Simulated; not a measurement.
# AlBClH3SiTe: vertical energies of changing the electron count, by script

What does it cost to change the electron count of AlBClH3SiTe? The task is vertical energies of changing the electron count, for AlBClH3SiTe.

Computed with an electronic-structure code through its Python package. Level of theory: CAM-B3LYP/def2-SVP.

## 1. The system

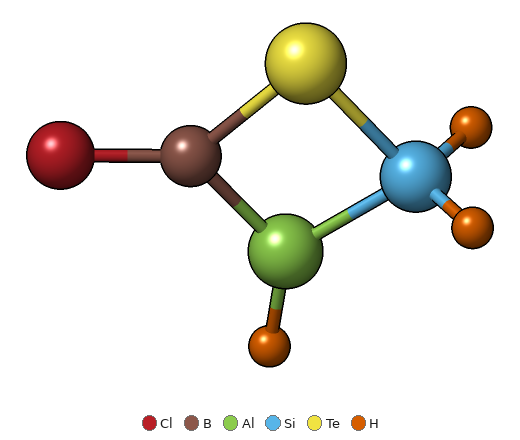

The structure that the script starts from, seen from a chosen angle (chlorine red, boron brown, aluminium green, silicon blue, tellurium yellow, hydrogen orange).

The script holds or builds the structure itself.

## 2. Script

The input, run_ip.py:

```python
'''Vertical ionisation energy of AlBClH3SiTe.'''

import dft as az


def single_point(molecule, charge=0, unpaired=0):
    calc = (
        molecule.calculation()
        .basis(gaussian='def2-SVP')
        .functional('CAM-B3LYP')
    )
    if charge:
        calc = calc.charge(charge)
    if unpaired:
        calc = calc.spin('collinear', total=unpaired)
    report = calc.run(threads=1, backend='cpu').report
    if report['published_state_doubts']:
        print('  doubts:', report['published_state_doubts'])
    return report['free_energy_ev']


def main() -> None:
    geometry_ang = [
        ('Cl', (-0.1296, 2.6091, 2.3618)),
        ('B', (-0.2531, 1.3866, 1.0111)),
        ('Al', (0.7768, -0.4405, 0.7334)),
        ('Si', (-0.22, -0.8443, -1.2486)),
        ('Te', (-1.4611, 1.2381, -0.8936)),
        ('H', (1.9215, -1.2028, 1.5882)),
        ('H', (0.6136, -0.8046, -2.4174)),
        ('H', (-1.156, -1.9987, -1.1907)),
    ]
    molecule = az.Crystal.molecule()
    for symbol, xyz in geometry_ang:
        molecule = molecule.atom(symbol, xyz)

    # total-energy differences at one geometry
    parent = single_point(molecule, 0, 0)
    cation = single_point(molecule, 1, 1)
    print(f'E(N)   = {parent:.5f} eV')
    print(f'E(N-1) = {cation:.5f} eV  (1 unpaired)')
    print(f'vertical ionisation energy {cation - parent:.3f} eV')


if __name__ == '__main__':
    main()
```

## 3. What the engine is handed

The package turns the script's settings into the engine's input (first run):

```yaml
crystal:
  periodic: [false, false, false]
  atoms:
    - { symbol: Cl, position_ang: [-0.1296, 2.6091, 2.3618] }
    - { symbol: B, position_ang: [-0.2531, 1.3866, 1.0111] }
    - { symbol: Al, position_ang: [0.7768, -0.4405, 0.7334] }
    - { symbol: Si, position_ang: [-0.22, -0.8443, -1.2486] }
    - { symbol: Te, position_ang: [-1.4611, 1.2381, -0.8936] }
    - { symbol: H, position_ang: [1.9215, -1.2028, 1.5882] }
    - { symbol: H, position_ang: [0.6136, -0.8046, -2.4174] }
    - { symbol: H, position_ang: [-1.156, -1.9987, -1.1907] }
basis:
  gaussian:
    orbitals: def2-SVP
hamiltonian:
  xc: cam_b3lyp
```

## 4. Running it

Run with:

```
$ python run_ip.py
```

The log of the run:

```text
E(N)   = -35006.63751 eV
E(N-1) = -34998.14393 eV  (1 unpaired)
vertical ionisation energy 8.494 eV
```

Run time: 43 s. Hardware: 1 thread of Arm Neoverse V1, shared host; peak memory 0.53 GiB.

## 5. What changed from run to run

The engine's inputs for the other runs:

Run 2, against run 1:

```diff
@@ -16,0 +17,4 @@
+magnetization:
+  spin_polarized: true
+  initial_magnetization: 1.0
+total_charge: 1.0
```

## 6. Run by run

One row for each of the 2 runs:

| run | system | unpaired or total moment | energy (eV) | <S²> | SCF cycles | CPU time (s) |
| --- | --- | --- | --- | --- | --- | --- |
| 1 | AlBClH3SiTe | not set | -35006.6375 | 0.00 | 19 | 8.2 |
| 2 | AlBClH3SiTe, charge +1 | 1 | -34998.1439 | 0.76 | 58 | 35 |

Totals carry meaning only in balanced differences at one level of theory.

## 7. Summary of results

| quantity | value |
| --- | --- |
| vertical ionisation energy | 8.494 eV |
| runs compared | 2 |

In words: The ionisation energy is a difference of two total energies at the neutral geometry. At this unrelaxed geometry removing an electron costs 8.49 eV. The geometry is a force-field or estimated start, not a minimum of this method, and the basis set is short of its limit. All parts are taken at fixed geometry, without zero-point energy. At an unrelaxed start these energies can be a whole eV from those at the minimum, and a small affinity can change sign. def2 sets replace the cores of elements past krypton by effective core potentials.
